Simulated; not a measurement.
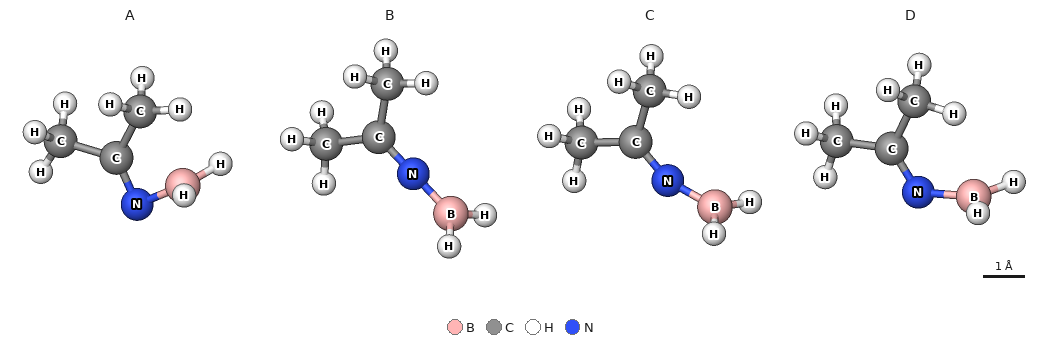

4 geometries from one relaxation of C$_{3}$H$_{8}$BN (started from a transition state, displaced along its imaginary mode), in shuffled order. A ball-and-stick model, seen at a tilt.

These are results of RKS PBE0-D4/def2-TZVP, not measurements. Set-up: force threshold 0.005 eV/Å; at most 200 steps.

Order the frames from highest to lowest energy.

A, D, C, B. They are steps 0, 3, 6, 13, at +44.2 kcal/mol, +17.9 kcal/mol, +3.06 kcal/mol relative to the last. The largest moves after the best rigid fit, 1.37 Å, are those of H atoms. By element the largest moves are H 1.37 Å, N 1.01 Å, C 0.77 Å, B 0.75 Å. Some distances before and after: B–C 2.130 → 3.620 Å, B–C 1.855 → 2.598 Å, B–N 1.449 → 1.351 Å, C–H 1.126 → 1.088 Å. Among the angles between lasting bonds that change: B–N–C 85.3° → 180.0°, C–C–H 128.7° → 110.9°, C–C–C 108.8° → 116.5°. Over 12 accepted moves (13 points after the start) the energy falls by 44.2 kcal/mol. Largest force component: 2.2 eV/Å at the start, 0.0019 eV/Å at the end. The line search rejected the trial step at point 12 of the run, counted from 0. The forces were under the threshold at step 10 (counted from 0), but the run went on from there.

Timing: the PBE0-D4/def2-TZVP run behind this (13 atoms in its input) took 35 s of wall time on 4 threads of Arm Neoverse V2. Command: `dft run in.yaml --threads 4 --pin off --events-out ev --progress --plain --max-ram 9574MiB`. The host was shared with other jobs. The program was a development build.
